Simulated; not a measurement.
**Ga2C: single-point calculation**

System: Ga2C (P-3m1, 3 atoms in the cell).
Method: DFT PBE, scalar-relativistic, plane waves, PAW, spin-polarised.

The structure was made by swapping elements on the sites of another compound; it need not be a known phase. It belongs to a series of runs on one base structure; here: YCd2 type (P-3m1, No. 164). Figures and captions count atoms from 1; the log counts them from 0 in places.

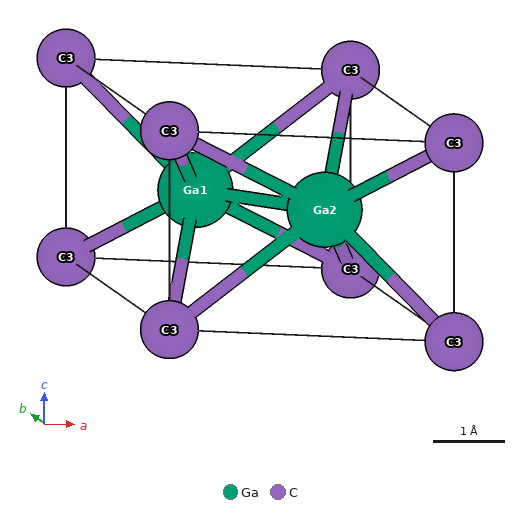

The structure (ball-and-stick view of the cell of the calculation, seen slightly off an axis; atoms are numbered from 1 in the order of the input).

Input:
```yaml
crystal:
  lattice:
    - [4.0579315771, 0.0, 0.0]
    - [-2.0289657886, 3.5142718326, 0.0]
    - [0.0, 0.0, 2.9100396227]
  atoms:
    - { symbol: Ga, position: [0.3333333333, 0.6666666667, 0.4783] }
    - { symbol: Ga, position: [0.6666666667, 0.3333333333, 0.5217] }
    - { symbol: C, position: [0.0, 0.0, 0.0], spin: 1.0 }
basis:
  ecutwfc: 420
kpoints:
  mp_grid: { grid: [6, 6, 6] }
hamiltonian:
  xc: pbe
scf:
  occupations: { method: gaussian, width: 0.1 }
  lower_state_search: "off"
output:
  forces: true
  stress: true
  eigenvalues: true
  populations: true
magnetization:
  spin_polarized: true
```

Run on 1 thread of Arm Neoverse V1, 24 GiB of memory available, shared host.

Command:
```bash
dft run input.yaml --threads 1 --pin off --max-ram 2560MiB --backend cpu --events-out ev --progress --plain --runs-dir out
```

The program's output:
```
Engine: dft, aarch64-unknown-linux-gnu
Pseudopotentials: kind: paw
Pseudopotential: Ga, paw, valence charge 13, recommended cutoff 420 eV (normal), Ga.paw
Pseudopotential: C, paw, valence charge 4, recommended cutoff 420 eV (normal), C.paw
Functional definition: PBE
  parameter kappa = 0.804
  parameter beta = 0.06672455060314922
  exchange = pbe_x(kappa = kappa, mu = beta*pi^2/3)
  correlation = pbe_c(beta = beta)
Crystal: 3 atoms, lattice volume = 41.499 Å³
Basis set: ecut = 420 eV, 825 PW (Γ), exchange–correlation on 60×60×40 points (8 copies of the dense FFT grid, shifted against one another)
Bands: 20, of which v1, the nominal top of the filled ones, is band 15 counted from 1 (14 counted from 0)
Symmetry: 12 space group operations
Space group: P-3m1 (ITA 164), of the structure as read, at distance tolerance 3.5e-5 Å
Magnetic group: BNS 164.85 (UNI 1315), of the structure as read, at distance tolerance 3.5e-5 Å
k-points: 34 of 216
Non-local potential: Ga, projectors of the file, l = 0: 2, l = 1: 2, l = 2: 3, l = 3: 1
Non-local potential: C, projectors of the file, l = 0: 2, l = 1: 2, l = 2: 1
PAW form: soft (Blöchl's): semilocal exchange-correlation on the pseudo side does not see the compensation charge
PAW one-centre angular grid: Ga, 590 points (default); XC on 64 Gauss nodes
PAW one-centre angular grid: C, 110 points (default); XC on 64 Gauss nodes
Initial density: superposition of atomic densities (chi_scale 0.1, normalization cell, long waves kept (reshape's long-wave potential 0.01 eV rms))
Starting moments: Σ|m| = 1 μB on 1 of 3 sites
Initial wavefunctions: pseudopotential atomic-orbital guess
Functional: x = pbe(κ = 0.804, μ = 0.2195149727645171), c = pbe(β = 0.06672455060314922)
iter 1 solved again at ethr=4.93e-4 eV; its pass at ethr=3.10e-3 eV (dr2=1.48e-1 eV) is discarded
SCF iter   1: F=—  HF=-7811.527797 eV  |F-HF|=—  |Δ(HF+E_count)|=         —  Δρ=1.83e-2 (↑1.61e-2 ↓1.83e-2)  dr2=1.48e-1  dr2_m=3.64e-2  M=0.630 μB ∫|m|=0.661 μB  β_m=0.30  ethr=4.93e-4  ⟨swp⟩=1.0  Hψ=7470  notcnv=0
preconditioner: auto → none  [metal: Δε(μ)=0.008 eV  Ē_g=15.874 eV  σ=0.100 eV  W_gap=0.05  n_scr=8 (ndim 8)  ℏωp=31.6 eV  f_vac=0.000  D(μ)=1.61/eV (n_scr^D=8)  sad-step TF]
SCF iter   2: F=—  HF=-7811.531993 eV  |F-HF|=—  |Δ(HF+E_count)|=   4.20e-3  Δρ=1.42e-2 (↑1.32e-2 ↓1.42e-2)  dr2=8.79e-2  dr2_m=2.85e-2  M=0.570 μB ∫|m|=0.600 μB  β_m=0.30  ethr=4.93e-4  ⟨swp⟩=1.0  Hψ=1360  notcnv=0
SCF iter   3: F=—  HF=-7811.528864 eV  |F-HF|=—  |Δ(HF+E_count)|=   3.13e-3  Δρ=7.70e-3 (↑7.70e-3 ↓7.65e-3)  dr2=2.62e-3  dr2_m=2.14e-2  M=0.519 μB ∫|m|=0.548 μB  β_m=0.30  ethr=2.93e-4  ⟨swp⟩=2.0  Hψ=1639  notcnv=0
SCF iter   4: F=—  HF=-7811.540479 eV  |F-HF|=—  |Δ(HF+E_count)|=   1.16e-2  Δρ=7.08e-3 (↑7.08e-3 ↓6.61e-3)  dr2=7.26e-4  dr2_m=1.73e-2  M=0.474 μB ∫|m|=0.501 μB  β_m=0.30  ethr=8.74e-6  ⟨swp⟩=2.3  Hψ=2001  notcnv=0
SCF iter   5: F=—  HF=-7811.549557 eV  |F-HF|=—  |Δ(HF+E_count)|=   9.08e-3  Δρ=6.10e-3 (↑6.07e-3 ↓6.10e-3)  dr2=7.41e-5  dr2_m=1.40e-2  M=0.433 μB ∫|m|=0.458 μB  β_m=0.30  ethr=2.42e-6  ⟨swp⟩=2.0  Hψ=1731  notcnv=0
SCF iter   6: F=—  HF=-7811.556742 eV  |F-HF|=—  |Δ(HF+E_count)|=   7.19e-3  Δρ=5.52e-3 (↑5.52e-3 ↓5.44e-3)  dr2=5.48e-5  dr2_m=1.14e-2  M=0.397 μB ∫|m|=0.419 μB  β_m=0.30  ethr=2.47e-7  ⟨swp⟩=2.2  Hψ=1766  notcnv=0
SCF iter   7: F=—  HF=-7811.562409 eV  |F-HF|=—  |Δ(HF+E_count)|=   5.67e-3  Δρ=4.90e-3 (↑4.90e-3 ↓4.88e-3)  dr2=3.33e-6  dr2_m=9.09e-3  M=0.366 μB ∫|m|=0.386 μB  β_m=0.30  ethr=1.83e-7  ⟨swp⟩=3.1  Hψ=2571  notcnv=0
SCF iter   8: F=—  HF=-7811.566818 eV  |F-HF|=—  |Δ(HF+E_count)|=   4.41e-3  Δρ=4.43e-3 (↑4.43e-3 ↓4.30e-3)  dr2=2.39e-5  dr2_m=7.24e-3  M=0.340 μB ∫|m|=0.357 μB  β_m=0.30  ethr=1.11e-8  ⟨swp⟩=3.0  Hψ=2561  notcnv=0
SCF iter   9: F=—  HF=-7811.570260 eV  |F-HF|=—  |Δ(HF+E_count)|=   3.44e-3  Δρ=3.98e-3 (↑3.98e-3 ↓3.77e-3)  dr2=6.48e-5  dr2_m=5.70e-3  M=0.317 μB ∫|m|=0.331 μB  β_m=0.30  ethr=1.11e-8  ⟨swp⟩=3.1  Hψ=2570  notcnv=0
SCF iter  10: F=—  HF=-7811.572937 eV  |F-HF|=—  |Δ(HF+E_count)|=   2.68e-3  Δρ=3.62e-3 (↑3.62e-3 ↓3.24e-3)  dr2=1.88e-4  dr2_m=4.46e-3  M=0.298 μB ∫|m|=0.310 μB  β_m=0.30  ethr=1.11e-8  ⟨swp⟩=3.0  Hψ=2533  notcnv=0
Mixer restart at iter 10: flushing history
spin-set hold released at iteration 10 (site moments contracting): the magnetisation degrees of freedom join the quasi-Newton model from the next iteration; the mixer history was flushed
SCF iter  11: F=—  HF=-7811.574936 eV  |F-HF|=—  |Δ(HF+E_count)|=   2.00e-3  Δρ=2.98e-3 (↑2.93e-3 ↓2.98e-3)  dr2=2.61e-5  dr2_m=3.30e-3  M=0.284 μB ∫|m|=0.293 μB  β_m=0.50  ethr=1.11e-8  ⟨swp⟩=2.6  Hψ=2523  notcnv=0
SCF iter  12: F=—  HF=-7811.580793 eV  |F-HF|=—  |Δ(HF+E_count)|=   5.86e-3  Δρ=3.19e-3 (↑3.19e-3 ↓6.77e-4)  dr2=6.90e-3  dr2_m=1.19e-3  M=0.225 μB ∫|m|=0.229 μB  β_m=0.18  ethr=1.11e-8  ⟨swp⟩=4.0  Hψ=3313  notcnv=0  recentre
SCF iter  13: F=—  HF=-7811.579052 eV  |F-HF|=—  |Δ(HF+E_count)|=   1.74e-3  Δρ=1.73e-3 (↑1.66e-3 ↓1.73e-3)  dr2=1.02e-5  dr2_m=1.09e-3  M=0.243 μB ∫|m|=0.248 μB  β_m=0.53  ethr=1.11e-8  ⟨swp⟩=3.4  Hψ=3130  notcnv=0
SCF iter  14: F=—  HF=-7811.581352 eV  |F-HF|=—  |Δ(HF+E_count)|=   2.30e-3  Δρ=6.61e-4 (↑3.65e-4 ↓6.61e-4)  dr2=4.15e-5  dr2_m=9.22e-5  M=0.174 μB ∫|m|=0.176 μB  β_m=0.77  ethr=1.11e-8  ⟨swp⟩=3.3  Hψ=2850  notcnv=0  defer=2
SCF iter  15: F=—  HF=-7811.581417 eV  |F-HF|=—  |Δ(HF+E_count)|=   6.49e-5  Δρ=5.89e-4 (↑3.38e-4 ↓5.89e-4)  dr2=2.41e-5  dr2_m=7.74e-5  M=0.170 μB ∫|m|=0.172 μB  β_m=0.88  ethr=1.11e-8  ⟨swp⟩=2.0  Hψ=1796  notcnv=0  defer=2
SCF iter  16: F=—  HF=-7811.581610 eV  |F-HF|=—  |Δ(HF+E_count)|=   1.93e-4  Δρ=4.58e-4 (↑2.62e-4 ↓4.58e-4)  dr2=1.90e-5  dr2_m=4.61e-5  M=0.153 μB ∫|m|=0.155 μB  β_m=0.94  ethr=1.11e-8  ⟨swp⟩=2.7  Hψ=2483  notcnv=0  defer=2
SCF iter  17: F=—  HF=-7811.581794 eV  |F-HF|=—  |Δ(HF+E_count)|=   1.84e-4  Δρ=3.28e-4 (↑1.99e-4 ↓3.28e-4)  dr2=9.30e-6  dr2_m=2.43e-5  M=0.130 μB ∫|m|=0.131 μB  β_m=0.75  ethr=1.11e-8  ⟨swp⟩=2.9  Hψ=2479  notcnv=0  defer=2
SCF iter  18: F=—  HF=-7811.581944 eV  |F-HF|=—  |Δ(HF+E_count)|=   1.50e-4  Δρ=2.06e-4 (↑1.44e-4 ↓2.06e-4)  dr2=3.69e-6  dr2_m=1.08e-5  M=0.098 μB ∫|m|=0.099 μB  β_m=0.90  ethr=1.11e-8  ⟨swp⟩=2.9  Hψ=2559  notcnv=0  defer=2
SCF iter  19: F=—  HF=-7811.582043 eV  |F-HF|=—  |Δ(HF+E_count)|=   9.96e-5  Δρ=1.24e-4 (↑9.19e-5 ↓1.24e-4)  dr2=2.49e-6  dr2_m=3.92e-6  M=0.060 μB ∫|m|=0.061 μB  β_m=0.86  ethr=1.11e-8  ⟨swp⟩=2.9  Hψ=2577  notcnv=0  defer=2
SCF iter  20: F=—  HF=-7811.582071 eV  |F-HF|=—  |Δ(HF+E_count)|=   2.82e-5  Δρ=1.19e-4 (↑1.19e-4 ↓4.90e-5)  dr2=1.22e-5  dr2_m=1.71e-6  M=0.041 μB ∫|m|=0.041 μB  β_m=0.86  ethr=8.30e-9  ⟨swp⟩=2.4  Hψ=2415  notcnv=0  defer=2
SCF iter  21: F=—  HF=-7811.582081 eV  |F-HF|=—  |Δ(HF+E_count)|=   1.01e-5  Δρ=8.59e-5 (↑4.16e-5 ↓8.59e-5)  dr2=5.83e-6  dr2_m=9.88e-7  M=0.029 μB ∫|m|=0.029 μB  β_m=0.73  ethr=8.30e-9  ⟨swp⟩=2.5  Hψ=2073  notcnv=0  defer=2
SCF iter  22: F=—  HF=-7811.582091 eV  |F-HF|=—  |Δ(HF+E_count)|=   9.66e-6  Δρ=2.40e-5 (↑1.06e-5 ↓2.40e-5)  dr2=7.09e-7  dr2_m=4.53e-8  M=0.008 μB ∫|m|=0.008 μB  β_m=0.79  ethr=8.30e-9  ⟨swp⟩=2.7  Hψ=2312  notcnv=0  defer=2
iter 23 did not close the SCF: its close was put off for a magnetic moment that had not settled (scf_convergence_deferred on its scf_iter line)
SCF iter  23: F=-7811.582092 eV  HF=-7811.582092 eV  |F-HF|=5.91e-8  |Δ(HF+E_count)|=   5.44e-7  Δρ=9.85e-6 (↑4.64e-6 ↓9.85e-6)  dr2=8.52e-8  dr2_m=1.14e-8  M=0.003 μB ∫|m|=0.003 μB  β_m=0.89  ethr=3.33e-10  ⟨swp⟩=3.9  Hψ=5293  notcnv=0
iter 24 did not close the SCF: its close was put off for a magnetic moment that had not settled (scf_convergence_deferred on its scf_iter line)
SCF iter  24: F=-7811.582092 eV  HF=-7811.582092 eV  |F-HF|=1.87e-10  |Δ(HF+E_count)|=   1.09e-7  Δρ=7.28e-7 (↑4.66e-7 ↓7.28e-7)  dr2=4.05e-10  dr2_m=9.56e-11  M=0.000 μB ∫|m|=0.000 μB  β_m=0.90  ethr=2.84e-10  ⟨swp⟩=2.4  Hψ=4520  notcnv=0
SCF iter  25: F=-7811.582092 eV  HF=-7811.582092 eV  |F-HF|=6.37e-12  |Δ(HF+E_count)|=  3.43e-10  Δρ=1.21e-7 (↑7.63e-8 ↓1.21e-7)  dr2=1.89e-12  dr2_m=3.59e-12  M=0.000 μB ∫|m|=0.000 μB  ethr=1.35e-12  ⟨swp⟩=1.0  Hψ=3345  notcnv=0
WARN: the starting moments were not kept: the SCF closed with an absolute magnetisation of 5.7e-5 μB, where they sum to 1 μB in size (1 site). That is at most 0.1 of that sum. Measured as dr2_m measures the in/out step, that magnetisation stands 1.0e-9 eV from none, at or under the dr2_threshold of 1.0e-7 eV: it is no larger than a step whose dr2_m would equal this threshold. The system may hold no moment; this SCF shows only that its start led to no more than that. To try another start: raise the starting moments (crystal.atoms[].spin, magnetization.per_species, magnetization.initial_magnetization, or on a non-collinear deck that types none of these the spinor_matrix: blocks that start its atoms; where the total moment is fixed, keep their sum and leave initial_magnetization as it is; typed ones take the place of any that the run laid by itself, positive ones on a crystal's lanthanoids without a Hubbard term where scf.initial_density.shell_occupations: [] is typed) or, if the notice of its spin-set hold's release reads "site moments contracting" or "site moments show no strong build", lengthen the hold (scf.mixing.spin_hold: { on: { confirm: 4 } }). Each may lead to a state that holds a moment. A second SCF, from the converged charge density, with the starting moments and any scf.initial_density.shell_occupations laid on it anew, would have followed, and was not run: the deck does not ask for one (magnetization.retry_lost_moments is false, the default). To let it run, set magnetization.retry_lost_moments: true and run the deck again, where that key's refused combinations let it; where memory then withholds it, that run's warning says so.
SCF 1 converged in 25 iterations: F = -7811.582092 eV  dr2 = 1.89e-12
  greatest PAW one-centre occupation: 0.995 electrons in one spin orbital (limit 2), on the Ga atom at site 1 (counted from 0), in its partial waves of l = 2
```

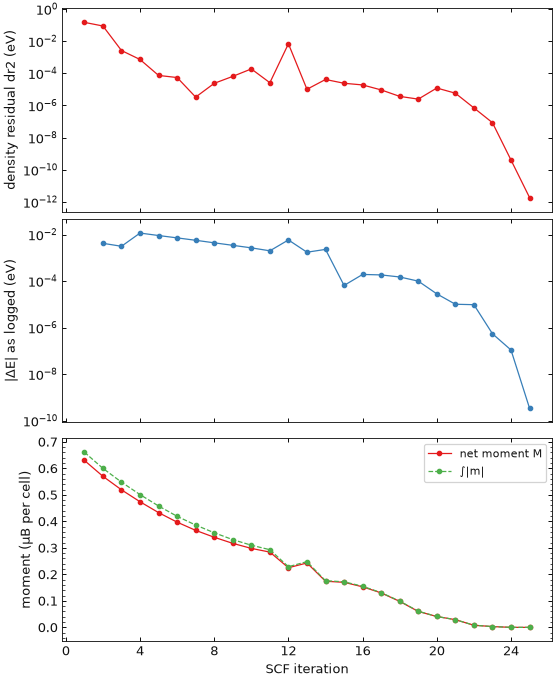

Convergence of the self-consistent field: density residual dr2, size of the energy change and magnetic moment against the SCF iteration. The residual falls unevenly and jumps up by a factor of two or more 6 times on the way down. The net moment goes from 0.6 to 0.0 μB per cell, and ∫|m| falls to zero.

```
SCF converged after 25 iterations
Magnetization: 0.0001 μB (15.0000 up, 15.0000 down)
Absolute magnetization: 0.0001 μB (∫|ρ↑−ρ↓|, with the PAW one-centre terms)
Spin contamination: 0.0000 ħ² per cell (⟨S²⟩ above its minimum at these occupations)
Per-site moments (μB) at R_I (Å): [(2.8765521907534275e-6, 0.9678279293608509), (2.8765521907325655e-6, 0.9678279293608509), (4.1771563062016395e-5, 1.124109331597921)]
Free energy (F): -7811.582092 eV
Harris-Foulkes:  -7811.582092 eV  (|F-HF|=6.37e-12)
Internal energy: -7811.567968 eV  (E = F + TS)
E sigma→0 (E₀):  -7811.575030 eV
Entropy (-TS):   -0.014124 eV (-4.708 meV/atom)
Fermi energy:    10.687891 eV
--- Per-component energies (eV) ---
  E_band       = -36.182309
  E_kinetic    = 309.333999
  E_local      = -3672.880589  (includes V_loc(G=0)·N_el)
  E_nonlocal   = 873.004078
  E_hartree    = 1721.474639
  E_xc         = -186.100373
  E_vxc        = -174.880614  (∫ρ·V_xc dr)
  E_paw        = -4067.503681  (= ΣΔE_a)
  E_vpaw       = -813.708211  (= ΣTr[D̂ρ^β])
  E_aug_tail   = -0.000275  (compensation charges beyond the density's cutoff)
  E_ewald      = -2788.895765
  E_smearing   = -0.014124  (= −TS)
  E_closure    = -0.000000  (closes the sum)
  Σ components = -7811.582092   (vs F -7811.582092, Δ=0.00e0)
--- Forces (eV/Å), atoms counted from 1 ---
  atom   1  Ga     0.00000000     0.00000000    -0.36590799
  atom   2  Ga    -0.00000000     0.00000000     0.36590799
  atom   3  C     -0.00000000     0.00000000    -0.00000000
  max |Σ_I F_I| component: 1.85e-17 eV/Å
--- Stress (GPa, compression-positive) ---
       12.796888       0.000000       0.000000
        0.000000      12.796888       0.000000
        0.000000       0.000000       4.571379
  P = ⅓ Tr σ = 10.0551 GPa (100.551 kbar)
--- Band table (eV; the first three rows and the last of 68) ---
  k-point 0 ↑: bands = ["-4.8876", "-4.6743", "-4.6743", "-4.5574", "-4.5574", "-4.4240", "-4.4240", "-4.4133", "-4.2414", "-4.2414", "-2.6230", "5.5019", "8.6434", "8.6434", "10.2557", "10.2557", "11.2306", "11.4582", "18.6658", "18.8833"]
  k-point 1 ↑: bands = ["-4.8490", "-4.6736", "-4.6736", "-4.5889", "-4.5889", "-4.4193", "-4.4193", "-4.3418", "-4.2599", "-4.2599", "-2.1602", "5.3830", "8.9621", "8.9621", "9.9720", "10.7144", "10.7144", "11.7082", "15.8043", "19.6874"]
  k-point 2 ↑: bands = ["-4.7739", "-4.6779", "-4.6779", "-4.6477", "-4.6477", "-4.4049", "-4.4049", "-4.2988", "-4.2988", "-4.1974", "-0.8130", "4.0268", "9.0690", "9.7539", "9.7539", "11.9077", "11.9077", "12.9811", "13.0139", "17.5346"]
  k-point 33 ↓: bands = ["-4.9979", "-4.8226", "-4.7312", "-4.7312", "-4.5345", "-4.5345", "-4.2599", "-4.1745", "-4.1745", "-3.9829", "2.1641", "5.8987", "5.8987", "5.9196", "7.0997", "7.0997", "14.1728", "14.1728", "14.4873", "19.8436"]
--- Löwdin populations: 3 sites ---
  site symbol       q [e]    m [muB]
     0     Ga     12.7979     0.0000
     1     Ga     12.7979     0.0000
     2      C      4.3306     0.0000
  spilling = 0.002453 (of n_electrons = 30.000000)
```

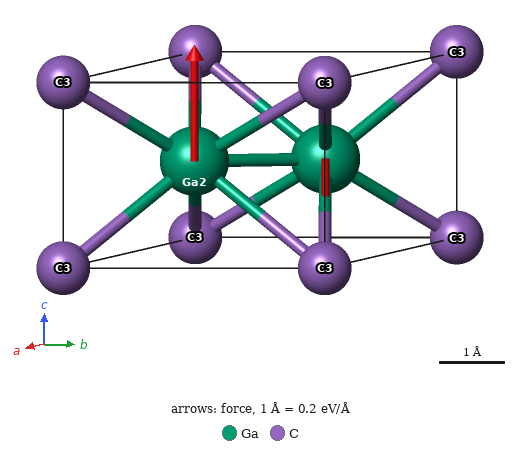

Forces on the atoms as red arrows (ball-and-stick view of the cell of the calculation, seen at an oblique angle; atoms are numbered from 1 in the order of the input). The largest act on Ga1, Ga2 (0.37 eV/Å). The geometry is not a stationary point of this energy.

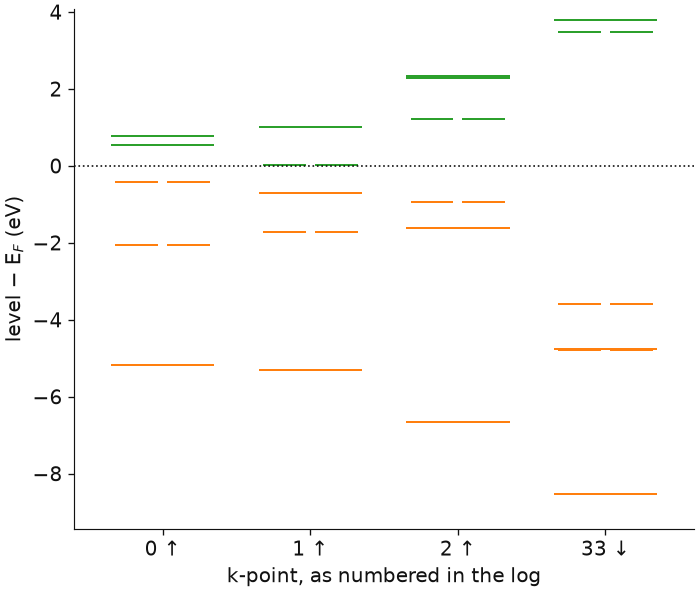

Kohn–Sham levels near the Fermi level (dotted) at the few k-points that the log prints; levels within 0.02 eV of each other stand side by side. The system is metallic on the full mesh.

Results in brief:

```csv
quantity,value
outcome,converged
space group (tolerance 0.01 Å),P-3m1 (164)
electrons treated,30
free energy,−7811.5821 eV
Fermi energy,10.688 eV
gap on the k-point mesh,none (metallic)
net moment of the cell,0.00 μB
integrated absolute moment,0.00 μB
pressure,10.06 GPa
largest force (length of the vector),0.366 eV/Å
wall time,9 s
peak memory,0.32 GiB
```

The program warns: some starting moments were not kept.
